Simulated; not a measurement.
**H + NaNa (Na2H) radical: an exchange reaction of three atoms**

A grid of calculations on H + NaNa (HNa2), spin multiplicity 2, to see where the energy is lowest and how it rises around there.

Program: an electronic-structure code. Level of theory: UHF/aug-cc-pVTZ. These are calculated values, not measurements.

## (1) The part H radical alone

Input file input.yaml:

```yaml
crystal:
  periodic: [false, false, false]
  atoms:
    - { symbol: H, position_ang: [0.0, 0.0, 0.0] }
magnetization:
  spin_polarized: true
  initial_magnetization: 1
basis:
  gaussian: { orbitals: aug-cc-pVTZ }
hamiltonian:
  xc: hf
```

Run with:

```console
> dft run input.yaml --threads 1 --pin off --max-ram 2560MiB --backend cpu --events-out ev --progress --plain --runs-dir out
```

The log of the run:

```text
Warning: RAYON_NUM_THREADS=1 ignored (pool sized by the plan → 1); use --threads N
Engine: dft, aarch64-unknown-linux-gnu
Functional definition: HF
  exchange = exact_x
  correlation = 0
64 factors; their error is unknown
mean field evaluation 1: about -13.5420 eV, gradient 1.8e0 eV
mean field evaluation 2: about -13.5917 eV, gradient 7.0e-1 eV
mean field evaluation 4: about -13.6008 eV, gradient 9.2e-3 eV
mean field evaluation 8: about -13.5420 eV, gradient 1.8e0 eV
mean field -13.60082707 eV, -0.4998211760 hartree, gradient 2.6e-6 eV, S^2 0.750000; 0 other end points of the search recorded, 0 dependent functions left out
reference -13.60082707 eV, -0.4998211760 hartree; 1, 0 occupied and 22, 23 virtual orbitals, 64 factors
Total energy: -13.60082707 eV, -0.4998211760 hartree
```

It took 0.55 s on 1 thread of Arm Neoverse V2, shared host; peak memory 0.053 GiB.

## (2) The part Na2 alone

Input file input.yaml:

```yaml
crystal:
  periodic: [false, false, false]
  atoms:
    - { symbol: Na, position_ang: [0.0, 0.0, 0.0] }
    - { symbol: Na, position_ang: [3.32, 0.0, 0.0] }
basis:
  gaussian: { orbitals: aug-cc-pVTZ }
hamiltonian:
  xc: hf
output:
  forces: true
relax:
  f_tol: 0.003
  max_steps: 120
```

Run with:

```console
> dft run input.yaml --threads 1 --pin off --max-ram 2560MiB --backend cpu --events-out ev --progress --plain --runs-dir out
```

The log of the run (excerpt; [...] marks lines left out):

```text
Warning: RAYON_NUM_THREADS=1 ignored (pool sized by the plan → 1); use --threads N
[...]
[... 1 set-up line as earlier in the session ...]
[...]
772 factors; their error is unknown
[...]
mean field -8808.73243409 eV, -323.7149461796 hartree, gradient 1.3e-5 eV, S^2 0.000000; 0 other end points of the search recorded, 0 dependent functions left out
[...]
reference -8808.73243409 eV, -323.7149461796 hartree; 11, 11 occupied and 89, 89 virtual orbitals, 772 factors
relax step   1: F+E_penalty+E_count = -8808.73243409 eV  Δ(F+E_penalty+E_count) = +0.000e0 eV  max|allowed force component| = 1.164e-1 eV/Å  Δτ_max = 0.0000 Å  (24 SCF iters, accepted)
[...]
relax step   3: F+E_penalty+E_count = -8808.73996554 eV  Δ(F+E_penalty+E_count) = -5.671e-3 eV  max|allowed force component| = 1.295e-2 eV/Å  Δτ_max = 0.0609 Å  (22 SCF iters, accepted)
[...]
relax step   4: F+E_penalty+E_count = -8808.74004581 eV  Δ(F+E_penalty+E_count) = -8.027e-5 eV  max|allowed force component| = 1.197e-3 eV/Å  Δτ_max = 0.0069 Å  (23 SCF iters, accepted)
772 factors; their error is unknown
[...]
mean field -8808.74004581 eV, -323.7152259052 hartree, gradient 1.7e-5 eV, S^2 0.000000; 1 other end points of the search recorded, 0 dependent functions left out
[...]
reference -8808.74004581 eV, -323.7152259052 hartree; 11, 11 occupied and 89, 89 virtual orbitals, 772 factors
Total energy: -8808.74004581 eV, -323.7152259052 hartree
Atom 0 at     0.062583     0.000000    -0.000000 Å, force     0.001197    -0.000000     0.000000 eV/Å
Atom 1 at     3.257417    -0.000000     0.000000 Å, force    -0.001197     0.000000    -0.000000 eV/Å
Dipole moment:     0.000000     0.000000    -0.000000 e Å
```

It took 3.2 s on 1 thread of Arm Neoverse V2, shared host; peak memory 0.14 GiB.

Energy and force along the way:

```
step  energy from step 1 (eV)  largest force component (eV/Å)
   1                   0.0000                          0.1164
   2                  -0.0019                          0.1021
   3                  -0.0075                          0.0130
   4                  -0.0076                          0.0012
```

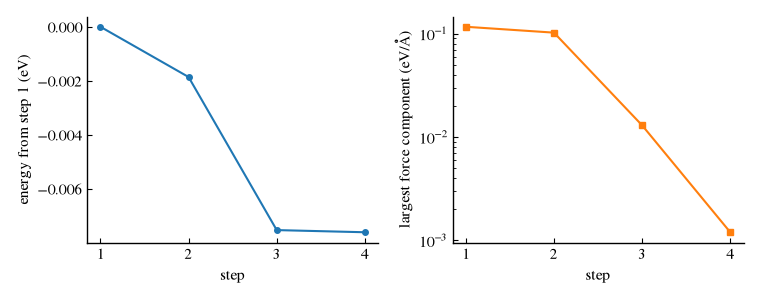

Energy and force, step by step.

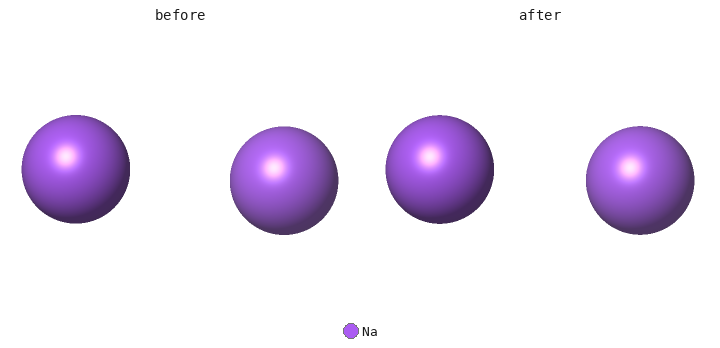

The geometry before (left) and after (right).

The bond:

```
   bond  before (Å)  after (Å)  change (Å)
Na1–Na2       3.320      3.195      -0.125
```

## (3) Plan of the scan

The axes are (1) distance H1–Na2: 11 values from 1.576 to 3.176 Å; (2) distance Na2–Na3: 11 values from 2.656 to 4.256 Å.

Nothing else is relaxed (the angle H1–Na2–Na3 is fixed at 180 degrees). Energies count from H far from the relaxed NaNa (each part in its own basis). Points are written as (first, second).

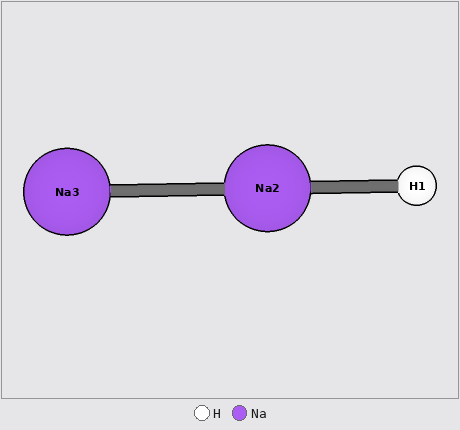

The geometry at (2.226 Å, 2.990 Å).

Below, 3 of the grid's runs; all are launched alike.

## (4) The run at (2.226 Å, 2.990 Å)

Input file input.yaml:

```yaml
crystal:
  periodic: [false, false, false]
  atoms:
    - { symbol: H, position_ang: [-2.226, 0.0, 0.0] }
    - { symbol: Na, position_ang: [0.0, 0.0, 0.0] }
    - { symbol: Na, position_ang: [2.99, 0.0, 0.0] }
magnetization:
  spin_polarized: true
  initial_magnetization: 1
basis:
  gaussian: { orbitals: aug-cc-pVTZ }
hamiltonian:
  xc: hf
output:
  forces: true
```

Run with:

```console
> dft run input.yaml --threads 1 --pin off --max-ram 2560MiB --backend cpu --events-out ev --progress --plain --runs-dir out
```

The log of the run (excerpt; [...] marks lines left out):

```text
Warning: RAYON_NUM_THREADS=1 ignored (pool sized by the plan → 1); use --threads N
[...]
[... 1 set-up line as earlier in the session ...]
[...]
836 factors; their error is unknown
[...]
mean field -8822.99954621 eV, -324.2392528795 hartree, gradient 1.7e-5 eV, S^2 0.770226; 0 other end points of the search recorded, 0 dependent functions left out
[...]
reference -8822.99954621 eV, -324.2392528795 hartree; 12, 11 occupied and 111, 112 virtual orbitals, 836 factors
Total energy: -8822.99954621 eV, -324.2392528795 hartree
Atom 0 at    -2.226000     0.000000     0.000000 Å, force     0.786072    -0.000000    -0.000000 eV/Å
Atom 1 at     0.000000     0.000000     0.000000 Å, force    -1.403881    -0.000000     0.000000 eV/Å
Atom 2 at     2.990000     0.000000     0.000000 Å, force     0.617809     0.000000    -0.000000 eV/Å
Dipole moment:     2.373458     0.000000    -0.000000 e Å
```

It took 3.6 s on 1 thread of Arm Neoverse V2, shared host; peak memory 0.23 GiB.

Energy on the map's scale: −15.2 kcal/mol.

## (5) Grid point (2.062 Å, 3.306 Å)

Input file input.yaml:

```yaml
crystal:
  periodic: [false, false, false]
  atoms:
    - { symbol: H, position_ang: [-2.062, 0.0, 0.0] }
    - { symbol: Na, position_ang: [0.0, 0.0, 0.0] }
    - { symbol: Na, position_ang: [3.306, 0.0, 0.0] }
magnetization:
  spin_polarized: true
  initial_magnetization: 1
basis:
  gaussian: { orbitals: aug-cc-pVTZ }
hamiltonian:
  xc: hf
output:
  forces: true
```

Run with:

```console
> dft run input.yaml --threads 1 --pin off --max-ram 2560MiB --backend cpu --events-out ev --progress --plain --runs-dir out
```

The log of the run (excerpt; [...] marks lines left out):

```text
Warning: RAYON_NUM_THREADS=1 ignored (pool sized by the plan → 1); use --threads N
[...]
[... 1 set-up line as earlier in the session ...]
[...]
836 factors; their error is unknown
[...]
mean field -8823.24545979 eV, -324.2482900366 hartree, gradient 3.0e-5 eV, S^2 0.755022; 0 other end points of the search recorded, 0 dependent functions left out
[...]
reference -8823.24545979 eV, -324.2482900366 hartree; 12, 11 occupied and 111, 112 virtual orbitals, 836 factors
Total energy: -8823.24545979 eV, -324.2482900366 hartree
Atom 0 at    -2.062000     0.000000     0.000000 Å, force     0.423361    -0.000000     0.000000 eV/Å
Atom 1 at     0.000000     0.000000     0.000000 Å, force    -0.737254     0.000000    -0.000000 eV/Å
Atom 2 at     3.306000     0.000000     0.000000 Å, force     0.313894    -0.000000     0.000000 eV/Å
Dipole moment:     2.336477     0.000000     0.000000 e Å
```

Run time: 2.7 s. Hardware: 1 thread of Arm Neoverse V2, shared host; peak memory 0.23 GiB.

That is −20.9 kcal/mol from the zero.

## (6) Point (1.910 Å, 4.051 Å)

Input file input.yaml:

```yaml
crystal:
  periodic: [false, false, false]
  atoms:
    - { symbol: H, position_ang: [-1.91, 0.0, 0.0] }
    - { symbol: Na, position_ang: [0.0, 0.0, 0.0] }
    - { symbol: Na, position_ang: [4.051, 0.0, 0.0] }
magnetization:
  spin_polarized: true
  initial_magnetization: 1
basis:
  gaussian: { orbitals: aug-cc-pVTZ }
hamiltonian:
  xc: hf
output:
  forces: true
```

Run with:

```console
> dft run input.yaml --threads 1 --pin off --max-ram 2560MiB --backend cpu --events-out ev --progress --plain --runs-dir out
```

The log of the run (excerpt; [...] marks lines left out):

```text
Warning: RAYON_NUM_THREADS=1 ignored (pool sized by the plan → 1); use --threads N
[...]
[... 1 set-up line as earlier in the session ...]
[...]
836 factors; their error is unknown
[...]
mean field -8823.36299682 eV, -324.2526094428 hartree, gradient 2.5e-5 eV, S^2 0.750772; 0 other end points of the search recorded, 0 dependent functions left out
[...]
reference -8823.36299682 eV, -324.2526094428 hartree; 12, 11 occupied and 111, 112 virtual orbitals, 836 factors
Total energy: -8823.36299682 eV, -324.2526094428 hartree
Atom 0 at    -1.910000     0.000000     0.000000 Å, force    -0.140180    -0.000000     0.000000 eV/Å
Atom 1 at     0.000000     0.000000     0.000000 Å, force     0.133451     0.000000    -0.000000 eV/Å
Atom 2 at     4.051000     0.000000     0.000000 Å, force     0.006730    -0.000000     0.000000 eV/Å
Dipole moment:     2.219101    -0.000000     0.000000 e Å
```

Run time: 2.8 s. Hardware: 1 thread of Arm Neoverse V2, shared host; peak memory 0.23 GiB.

On the map this point reads −23.6 kcal/mol.

## (7) Energy over the grid

121 points were computed. Energies in kcal/mol, from H far from the relaxed NaNa (each part in its own basis):

| distance Na2–Na3 (Å) ↓, distance H1–Na2 (Å) → | 1.576 | 1.656 | 1.773 | 1.910 | 2.062 | 2.226 | 2.400 | 2.582 | 2.773 | 2.971 | 3.176 |
| --- | --- | --- | --- | --- | --- | --- | --- | --- | --- | --- | --- |
| 4.256 | −13.2 | −17.8 | −21.9 | −23.5 | −22.8 | −20.2 | −16.3 | −12.1 | −8.8 | −6.5 | −4.9 |
| 4.051 | −13.1 | −17.8 | −21.9 | −23.6 | −22.9 | −20.4 | −16.5 | −12.3 | −9.0 | −6.7 | −5.1 |
| 3.853 | −12.9 | −17.6 | −21.7 | −23.4 | −22.8 | −20.3 | −16.5 | −12.4 | −9.1 | −6.8 | −5.2 |
| 3.662 | −12.5 | −17.2 | −21.3 | −23.1 | −22.5 | −20.1 | −16.3 | −12.2 | −9.0 | −6.7 | −5.2 |
| 3.480 | −11.7 | −16.5 | −20.6 | −22.4 | −21.9 | −19.5 | −15.8 | −11.8 | −8.7 | −6.5 | −5.1 |
| 3.306 | −10.7 | −15.4 | −19.6 | −21.4 | −20.9 | −18.5 | −14.8 | −11.0 | −8.0 | −6.0 | −4.6 |
| 3.142 | −9.2 | −13.9 | −18.1 | −19.9 | −19.4 | −17.1 | −13.5 | −9.8 | −7.0 | −5.1 | −3.8 |
| 2.990 | −7.3 | −12.1 | −16.2 | −18.0 | −17.5 | −15.2 | −11.7 | −8.2 | −5.5 | −3.7 | −2.6 |
| 2.853 | −5.1 | −9.9 | −14.0 | −15.8 | −15.3 | −13.0 | −9.5 | −6.2 | −3.7 | −2.0 | −0.9 |
| 2.736 | −2.8 | −7.5 | −11.6 | −13.4 | −12.9 | −10.6 | −7.2 | −4.0 | −1.7 | −0.1 | 0.9 |
| 2.656 | −0.9 | −5.6 | −9.7 | −11.5 | −11.0 | −8.6 | −5.3 | −2.2 | 0.0 | 1.6 | 2.5 |

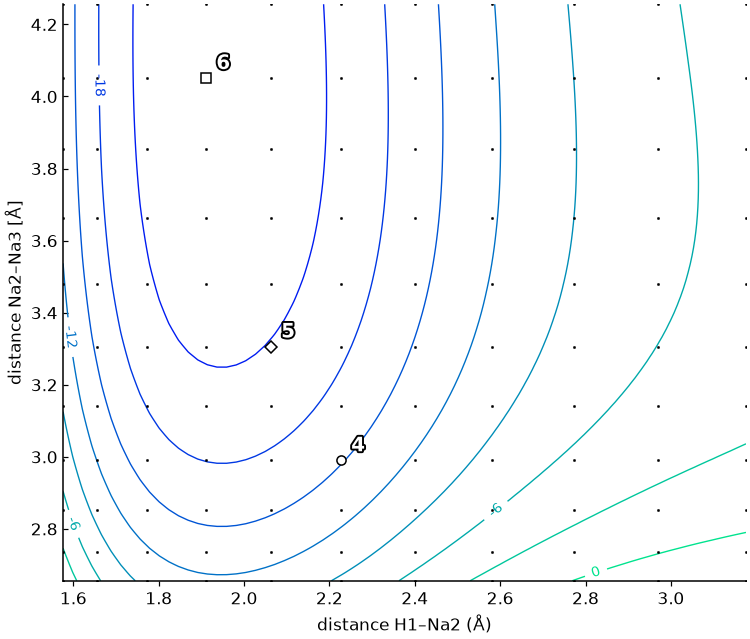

The map; numbers mark the steps of this session that print a point's run. Drawn: contour lines labelled in kcal/mol, dots at the grid points. Between grid points the surface is interpolated.

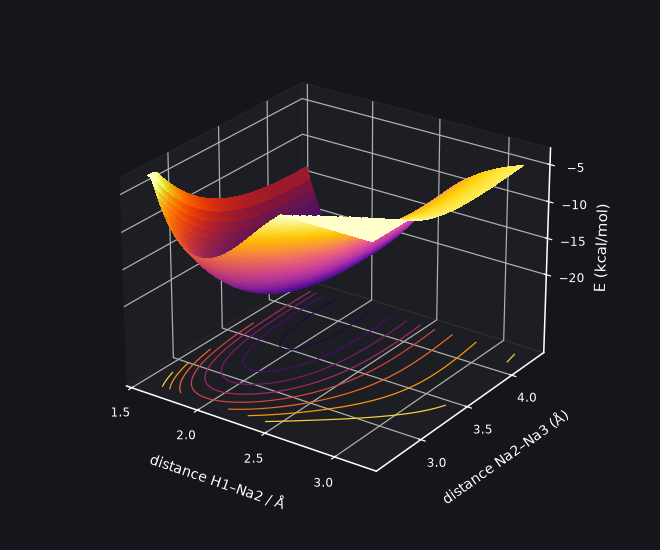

The same map in relief. The picture shows a relief with its contours projected below, the highest walls cut off.

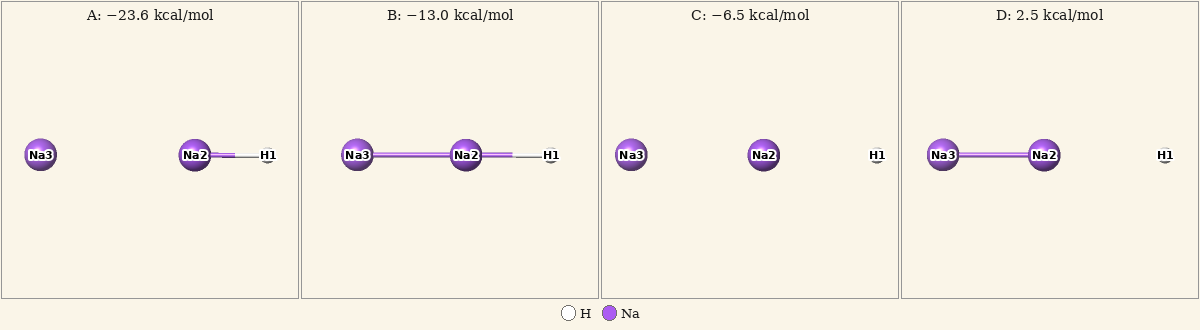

Structures on the grid, at one scale: A at (1.910 Å, 4.051 Å); B at (2.226 Å, 2.853 Å); C at (2.971 Å, 3.480 Å); D at (3.176 Å, 2.656 Å).

On the same grid, ⟨S²⟩ (ħ²):

| distance Na2–Na3 (Å) ↓, distance H1–Na2 (Å) → | 1.576 | 1.656 | 1.773 | 1.910 | 2.062 | 2.226 | 2.400 | 2.582 | 2.773 | 2.971 | 3.176 |
| --- | --- | --- | --- | --- | --- | --- | --- | --- | --- | --- | --- |
| 4.256 | 0.75 | 0.75 | 0.75 | 0.75 | 0.75 | 0.75 | 0.77 | 1.00 | 1.22 | 1.36 | 1.44 |
| 4.051 | 0.75 | 0.75 | 0.75 | 0.75 | 0.75 | 0.75 | 0.77 | 0.98 | 1.20 | 1.33 | 1.41 |
| 3.853 | 0.75 | 0.75 | 0.75 | 0.75 | 0.75 | 0.75 | 0.77 | 0.97 | 1.18 | 1.30 | 1.37 |
| 3.662 | 0.75 | 0.75 | 0.75 | 0.75 | 0.75 | 0.76 | 0.78 | 0.97 | 1.16 | 1.27 | 1.33 |
| 3.480 | 0.75 | 0.75 | 0.75 | 0.75 | 0.75 | 0.76 | 0.79 | 0.98 | 1.15 | 1.24 | 1.28 |
| 3.306 | 0.75 | 0.75 | 0.75 | 0.75 | 0.76 | 0.76 | 0.80 | 0.98 | 1.14 | 1.21 | 1.24 |
| 3.142 | 0.75 | 0.75 | 0.75 | 0.75 | 0.76 | 0.77 | 0.82 | 1.00 | 1.12 | 1.18 | 1.19 |
| 2.990 | 0.75 | 0.75 | 0.75 | 0.76 | 0.76 | 0.77 | 0.83 | 1.01 | 1.11 | 1.14 | 1.15 |
| 2.853 | 0.76 | 0.76 | 0.76 | 0.76 | 0.76 | 0.78 | 0.85 | 1.01 | 1.09 | 1.12 | 1.11 |
| 2.736 | 0.76 | 0.76 | 0.76 | 0.76 | 0.76 | 0.78 | 0.87 | 1.02 | 1.08 | 1.09 | 1.08 |
| 2.656 | 0.76 | 0.76 | 0.76 | 0.76 | 0.77 | 0.79 | 0.89 | 1.02 | 1.07 | 1.08 | 1.07 |

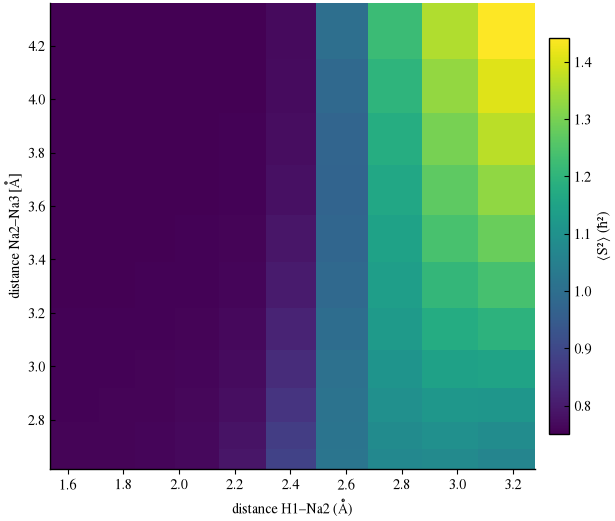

The ⟨S²⟩ over the grid. In the figure: one coloured cell a grid point.

On the same grid, largest force on an atom (eV/Å):

| distance Na2–Na3 (Å) ↓, distance H1–Na2 (Å) → | 1.576 | 1.656 | 1.773 | 1.910 | 2.062 | 2.226 | 2.400 | 2.582 | 2.773 | 2.971 | 3.176 |
| --- | --- | --- | --- | --- | --- | --- | --- | --- | --- | --- | --- |
| 4.256 | 3.05 | 2.07 | 1.00 | 0.15 | 0.47 | 0.86 | 1.06 | 0.89 | 0.62 | 0.41 | 0.27 |
| 4.051 | 3.06 | 2.07 | 1.00 | 0.14 | 0.46 | 0.84 | 1.04 | 0.89 | 0.62 | 0.41 | 0.27 |
| 3.853 | 3.07 | 2.08 | 1.01 | 0.15 | 0.49 | 0.86 | 1.05 | 0.89 | 0.62 | 0.41 | 0.26 |
| 3.662 | 3.08 | 2.09 | 1.02 | 0.16 | 0.55 | 0.92 | 1.10 | 0.94 | 0.65 | 0.42 | 0.27 |
| 3.480 | 3.09 | 2.10 | 1.03 | 0.20 | 0.63 | 1.00 | 1.17 | 1.00 | 0.70 | 0.47 | 0.31 |
| 3.306 | 3.09 | 2.11 | 1.03 | 0.32 | 0.74 | 1.11 | 1.26 | 1.07 | 0.77 | 0.54 | 0.38 |
| 3.142 | 3.10 | 2.11 | 1.03 | 0.46 | 0.87 | 1.24 | 1.38 | 1.16 | 0.86 | 0.64 | 0.49 |
| 2.990 | 3.09 | 2.11 | 1.03 | 0.62 | 1.04 | 1.40 | 1.52 | 1.27 | 0.98 | 0.76 | 0.62 |
| 2.853 | 3.09 | 2.10 | 1.03 | 0.80 | 1.22 | 1.58 | 1.66 | 1.40 | 1.12 | 0.92 | 0.79 |
| 2.736 | 3.08 | 2.10 | 1.02 | 0.97 | 1.40 | 1.76 | 1.81 | 1.54 | 1.28 | 1.09 | 0.97 |
| 2.656 | 3.08 | 2.09 | 1.10 | 1.11 | 1.54 | 1.89 | 1.92 | 1.66 | 1.41 | 1.23 | 1.11 |

## (8) What came out

| quantity | value |
| --- | --- |
| lowest point | (1.910 Å, 4.051 Å), −23.6 kcal/mol |
| highest computed point | (3.176 Å, 2.656 Å), 26.1 kcal/mol above the lowest |
| ⟨S²⟩ (ħ²) | 0.75 at (1.576 Å, 4.256 Å) to 1.44 at (3.176 Å, 4.256 Å); 0.75 at the lowest point |
| largest force on an atom (eV/Å) | 0.14 at (1.910 Å, 4.051 Å) to 3.10 at (1.576 Å, 3.142 Å); 0.14 at the lowest point |
| time for the whole task | 7.8 min on 1 thread, shared host |

In words: The lowest computed point is at (1.910 Å, 4.051 Å), −23.6 kcal/mol from H far from the relaxed NaNa (each part in its own basis). It is the only kind of minimum in the scanned range. The highest computed point, (3.176 Å, 2.656 Å), lies 26.1 kcal/mol above the lowest. Round the minimum the two coordinates are nearly uncoupled.
